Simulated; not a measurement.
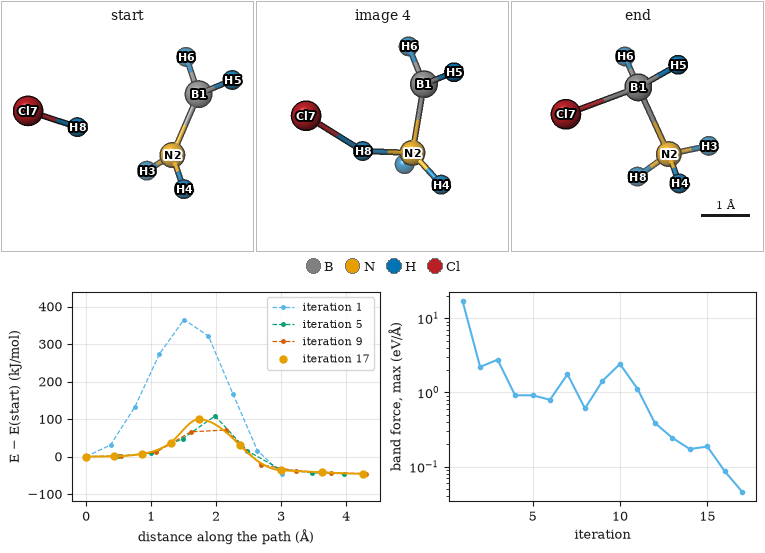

A nudged-elastic-band calculation for BNH$_{5}$Cl, made up of BNH4 and HCl. Images are numbered from 0 (start) to 8 (end). The plot follows the band through its iterations. Style: ball-and-stick. Shown at a tilt.

Computed with RHF/def2-SVP. Run with 7 movable images; climbing image; force threshold 0.05 eV/Å; iteration limit 60; starting path by straight interpolation.

### Did the band converge, and can the barrier be trusted?

The run is converged, with reservations. The band converged in 17 iterations. The largest component of the band force went from 17 to 0.046 eV/Å. The climbing image converged on the top of the path. Its curvatures weren't checked. The straight starting path can push atoms close together and costs iterations. The first iteration put the highest image at 365.4 kJ/mol. Forward barrier 99.4 kJ/mol, backward barrier 145.0 kJ/mol, with image 4 at the top; the reaction energy is −45.6 kJ/mol.

Limits of the set-up: the start holds two separate molecules, 2.4 Å apart at their closest, whose relative position is a soft coordinate and is computed without a dispersion correction; Hartree-Fock leaves out electron correlation.

Cost: the run behind this (8 atoms in its input) took 1.7 min of wall time on one thread of Arm Neoverse V1, with a peak memory of 0.13 GiB. Launch command: `dft run input.yaml --threads 1 --pin off --max-ram 2048MiB --backend cpu --events-out ev --progress --plain --runs-dir out`. The host was shared, and the program was a development build.
